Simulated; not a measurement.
Si₂C: single-point calculation

The run: single-point calculation of Si₂C (6 atoms in the cell). Method and program: DFT, PBE, dispersion d3bjatm, plane waves, PAW.

The structure was made by a generator, so it may or may not be a known phase. The run did not end well. Figures and captions count atoms from 1; the log counts them from 0 in places.

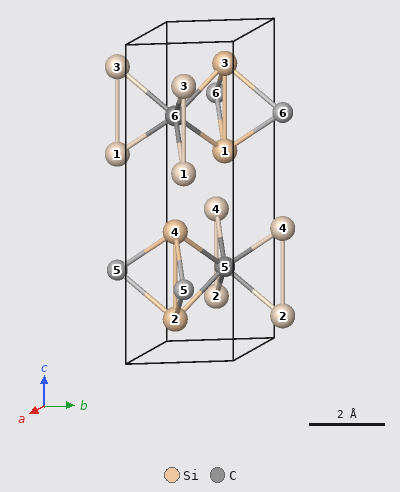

Fig. 1: The input geometry (ball-and-stick view of the cell of the calculation, seen slightly off an axis; neighbours outside the cell are drawn fainter; atoms are numbered from 1 in the order of the input).

Input
```yaml
crystal:
  lattice:
    - [2.923174896, 0.0, 0.0]
    - [-1.461587448, 2.5315437196, 0.0]
    - [0.0, 0.0, 8.8415960315]
  atoms:
    - { symbol: Si, position: [0.3333333333, 0.6666666667, 0.6131577311], spin: -4.0 }
    - { symbol: Si, position: [0.6666666667, 0.3333333333, 0.1131577311], spin: 4.0 }
    - { symbol: Si, position: [0.3333333333, 0.6666666667, 0.8868422689], spin: 2.0 }
    - { symbol: Si, position: [0.6666666667, 0.3333333333, 0.3868422689], spin: -4.0 }
    - { symbol: C, position: [0.3333333333, 0.6666666667, 0.25], spin: -0.5 }
    - { symbol: C, position: [0.6666666667, 0.3333333333, 0.75], spin: 2.0 }
basis:
  ecutwfc: 420
kpoints:
  mp_grid: { grid: [12, 12, 4] }
hamiltonian:
  xc: pbe
  dispersion: d3bjatm
scf:
  occupations: { method: gaussian, width: 0.1 }
output:
  forces: true
  eigenvalues: true
  stress: true
magnetization:
  spin_polarized: true
```

Hardware: 1 thread of Arm Neoverse V2, 256 GiB of memory available, shared host.

Run as:
```bash
dft run input.yaml --threads 1 --pin off --max-ram 2560MiB --backend cpu --events-out ev --progress --plain --runs-dir out
```

The program's output
```
Engine: dft, aarch64-unknown-linux-gnu
Pseudopotentials: kind: paw
Pseudopotential: Si, paw, valence charge 4, recommended cutoff 420 eV (normal), Si.paw
Pseudopotential: C, paw, valence charge 4, recommended cutoff 420 eV (normal), C.paw
Functional definition: PBE
  parameter kappa = 0.804
  parameter beta = 0.06672455060314922
  exchange = pbe_x(kappa = kappa, mu = beta*pi^2/3)
  correlation = pbe_c(beta = beta)
Crystal: 6 atoms, lattice volume = 65.429 Å³
Basis set: ecut = 420 eV, 1265 PW (Γ), exchange–correlation on 40×40×120 points (8 copies of the dense FFT grid, shifted against one another)
Bands: 27, of which v1, the nominal top of the filled ones, is band 12 counted from 1 (11 counted from 0)
Symmetry: 6 space group operations
Space group: P3m1 (ITA 156), of the structure as read, at distance tolerance 4.0e-5 Å
Magnetic group: BNS 156.49 (UNI 1279), of the structure as read, at distance tolerance 4.0e-5 Å
k-points: 69 of 576 (time reversal used)
Non-local potential: Si, projectors of the file, l = 0: 2, l = 1: 2, l = 2: 2
Non-local potential: C, projectors of the file, l = 0: 2, l = 1: 2, l = 2: 1
PAW form: soft (Blöchl's): semilocal exchange-correlation on the pseudo side does not see the compensation charge
PAW one-centre angular grid: Si, 110 points (default); XC on 64 Gauss nodes
PAW one-centre angular grid: C, 110 points (default); XC on 64 Gauss nodes
Initial density: superposition of atomic densities (chi_scale 0.1, normalization cell, long waves kept (reshape's long-wave potential 0.03 eV rms))
Starting moments: Σ|m| = 16.5 μB on 6 of 6 sites
Initial wavefunctions: pseudopotential atomic-orbital guess
Functional: x = pbe(κ = 0.804, μ = 0.2195149727645171), c = pbe(β = 0.06672455060314922)
SCF iter   1: F=—  HF=-3036.281832 eV  |F-HF|=—  |Δ(HF+E_count)|=         —  Δρ=1.02e-1 (↑8.88e-2 ↓1.02e-1)  dr2=6.19e0  dr2_m=4.41e0  M=-0.137 μB ∫|m|=2.770 μB  β_m=0.30  ethr=3.10e-3  ⟨swp⟩=5.5  Hψ=19259  notcnv=0  defer=187
preconditioner: auto → none  [metal: Δε(μ)=0.010 eV  Ē_g=14.032 eV  σ=0.100 eV  W_gap=0.06  n_scr=6 (ndim 8)  ℏωp=22.5 eV  f_vac=0.000  D(μ)=1.44/eV (n_scr^D=4)  sad-step TF]
SCF iter   2: F=—  HF=-3038.809072 eV  |F-HF|=—  |Δ(HF+E_count)|=    2.53e0  Δρ=7.33e-2 (↑6.56e-2 ↓7.33e-2)  dr2=2.11e0  dr2_m=2.52e0  M=-0.123 μB ∫|m|=2.156 μB  β_m=0.30  ethr=3.10e-3  ⟨swp⟩=2.4  Hψ=7008  notcnv=0  defer=1176
SCF iter   3: F=—  HF=-3040.379962 eV  |F-HF|=—  |Δ(HF+E_count)|=    1.57e0  Δρ=4.98e-2 (↑4.98e-2 ↓4.94e-2)  dr2=1.03e-1  dr2_m=1.44e0  M=-0.150 μB ∫|m|=1.677 μB  β_m=0.30  ethr=3.10e-3  ⟨swp⟩=2.4  Hψ=5517  notcnv=0  defer=1170
SCF iter   4: F=—  HF=-3041.559401 eV  |F-HF|=—  |Δ(HF+E_count)|=    1.18e0  Δρ=3.80e-2 (↑3.80e-2 ↓3.71e-2)  dr2=2.68e-2  dr2_m=8.39e-1  M=-0.104 μB ∫|m|=1.280 μB  β_m=0.30  ethr=4.30e-4  ⟨swp⟩=3.1  Hψ=7280  notcnv=0  defer=1153
SCF iter   5: F=—  HF=-3042.256238 eV  |F-HF|=—  |Δ(HF+E_count)|=   6.97e-1  Δρ=2.92e-2 (↑2.85e-2 ↓2.92e-2)  dr2=2.01e-2  dr2_m=4.98e-1  M=-0.060 μB ∫|m|=0.978 μB  β_m=0.30  ethr=1.12e-4  ⟨swp⟩=2.1  Hψ=5270  notcnv=0  defer=1148
SCF iter   6: F=—  HF=-3042.664822 eV  |F-HF|=—  |Δ(HF+E_count)|=   4.09e-1  Δρ=2.23e-2 (↑2.23e-2 ↓2.20e-2)  dr2=2.74e-3  dr2_m=2.94e-1  M=-0.035 μB ∫|m|=0.755 μB  β_m=0.30  ethr=8.38e-5  ⟨swp⟩=2.3  Hψ=5646  notcnv=0  defer=1146
SCF iter   7: F=—  HF=-3042.905370 eV  |F-HF|=—  |Δ(HF+E_count)|=   2.41e-1  Δρ=1.71e-2 (↑1.70e-2 ↓1.71e-2)  dr2=9.07e-4  dr2_m=1.74e-1  M=-0.024 μB ∫|m|=0.586 μB  β_m=0.30  ethr=1.14e-5  ⟨swp⟩=2.4  Hψ=4977  notcnv=0  defer=1145
Mixer restart at iter 7: flushing history
spin-set hold released at iteration 7 (site moments contracting): the magnetisation degrees of freedom join the quasi-Newton model from the next iteration; the mixer history was flushed
SCF iter   8: F=—  HF=-3043.046791 eV  |F-HF|=—  |Δ(HF+E_count)|=   1.41e-1  Δρ=1.32e-2 (↑1.32e-2 ↓1.30e-2)  dr2=7.73e-4  dr2_m=1.03e-1  M=-0.017 μB ∫|m|=0.456 μB  β_m=0.65  ethr=3.78e-6  ⟨swp⟩=2.9  Hψ=5137  notcnv=0  defer=1142
SCF iter   9: F=—  HF=-3043.289639 eV  |F-HF|=—  |Δ(HF+E_count)|=   2.43e-1  Δρ=3.65e-3 (↑3.00e-3 ↓3.65e-3)  dr2=3.30e-1  dr2_m=5.00e-4  M=-0.001 μB ∫|m|=0.035 μB  β_m=0.38  ethr=3.22e-6  ⟨swp⟩=3.6  Hψ=7619  notcnv=0  defer=1142  recentre
SCF iter  10: F=—  HF=-3043.251590 eV  |F-HF|=—  |Δ(HF+E_count)|=   3.80e-2  Δρ=1.09e-3 (↑1.09e-3 ↓1.00e-3)  dr2=2.57e-3  dr2_m=6.19e-4  M=-0.001 μB ∫|m|=0.038 μB  β_m=0.37  ethr=3.22e-6  ⟨swp⟩=2.3  Hψ=6846  notcnv=0  defer=1143
SCF iter  11: F=—  HF=-3043.252126 eV  |F-HF|=—  |Δ(HF+E_count)|=   5.36e-4  Δρ=8.29e-4 (↑8.29e-4 ↓7.51e-4)  dr2=1.82e-3  dr2_m=3.42e-4  M=0.000 μB ∫|m|=0.026 μB  β_m=0.34  ethr=3.22e-6  ⟨swp⟩=2.4  Hψ=4177  notcnv=0  defer=1143
SCF iter  12: F=—  HF=-3043.252203 eV  |F-HF|=—  |Δ(HF+E_count)|=   7.69e-5  Δρ=5.90e-4 (↑5.90e-4 ↓5.76e-4)  dr2=1.85e-4  dr2_m=2.00e-4  M=0.000 μB ∫|m|=0.020 μB  β_m=0.67  ethr=3.22e-6  ⟨swp⟩=1.5  Hψ=2746  notcnv=0  defer=1143
SCF iter  13: F=—  HF=-3043.252515 eV  |F-HF|=—  |Δ(HF+E_count)|=   3.13e-4  Δρ=2.27e-4 (↑2.27e-4 ↓1.42e-4)  dr2=2.94e-5  dr2_m=1.77e-5  M=0.000 μB ∫|m|=0.006 μB  β_m=0.56  ethr=7.73e-7  ⟨swp⟩=2.0  Hψ=4200  notcnv=0  defer=1143
SCF iter  14: F=—  HF=-3043.253484 eV  |F-HF|=—  |Δ(HF+E_count)|=   9.69e-4  Δρ=4.48e-5 (↑4.48e-5 ↓4.07e-5)  dr2=2.71e-7  dr2_m=1.06e-6  M=-0.000 μB ∫|m|=0.002 μB  β_m=0.65  ethr=1.23e-7  ⟨swp⟩=2.0  Hψ=4338  notcnv=0  defer=1143
SCF iter  15: F=—  HF=-3043.253486 eV  |F-HF|=—  |Δ(HF+E_count)|=   1.95e-6  Δρ=1.43e-5 (↑1.31e-5 ↓1.43e-5)  dr2=1.31e-7  dr2_m=1.03e-7  M=-0.000 μB ∫|m|=0.001 μB  β_m=0.69  ethr=4.17e-10  ⟨swp⟩=11.7  Hψ=24313  notcnv=0
SCF iter  16: F=—  HF=-3043.253486 eV  |F-HF|=—  |Δ(HF+E_count)|=   1.93e-7  Δρ=6.71e-6 (↑6.71e-6 ↓5.57e-6)  dr2=1.34e-7  dr2_m=1.49e-8  M=-0.000 μB ∫|m|=0.000 μB  β_m=0.58  ethr=4.17e-10  ⟨swp⟩=4.0  Hψ=8738  notcnv=0
SCF iter  17: F=—  HF=-3043.253486 eV  |F-HF|=—  |Δ(HF+E_count)|=   8.68e-9  Δρ=2.17e-6 (↑2.17e-6 ↓2.03e-6)  dr2=3.38e-9  dr2_m=2.38e-9  M=-0.000 μB ∫|m|=0.000 μB  β_m=0.59  ethr=4.17e-10  ⟨swp⟩=2.1  Hψ=9620  notcnv=0
SCF iter  18: F=—  HF=-3043.253486 eV  |F-HF|=—  |Δ(HF+E_count)|=   3.78e-9  Δρ=9.46e-7 (↑9.46e-7 ↓8.30e-7)  dr2=4.60e-9  dr2_m=3.58e-10  M=-0.000 μB ∫|m|=0.000 μB  β_m=0.58  ethr=1.41e-11  ⟨swp⟩=3.0  Hψ=6886  notcnv=0
SCF iter  19: F=—  HF=-3043.253486 eV  |F-HF|=—  |Δ(HF+E_count)|=  6.93e-10  Δρ=7.13e-7 (↑6.54e-7 ↓7.13e-7)  dr2=6.46e-9  dr2_m=1.46e-10  M=-0.000 μB ∫|m|=0.000 μB  β_m=0.44  ethr=1.41e-11  ⟨swp⟩=2.2  Hψ=5964  notcnv=0
```

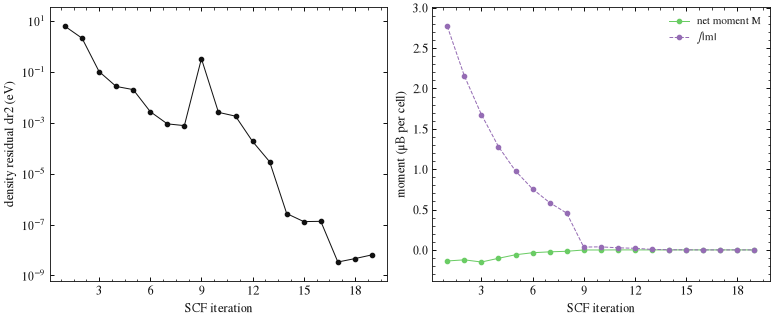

Fig. 2: Convergence of the self-consistent field: density residual dr2 and magnetic moment against the SCF iteration. The run ended after 19 iterations. The net moment goes from −0.1 to 0.0 μB per cell, and ∫|m| falls to zero.

```
Error: SIGTERM received: cancelled by the caller after 19 completed SCF iterations
```

Outcome

- outcome: stopped at the time limit
- space group (tolerance 0.01 Å): P6₃/mmc (194)
- wall time: 46 s
- peak memory: 0.48 GiB

Diagnosis

Settings chosen away from the usual ones: magnetization set to {"spin_polarized": true}; hamiltonian.dispersion set to d3bjatm. The run was cut off by its time limit, so the output is incomplete.
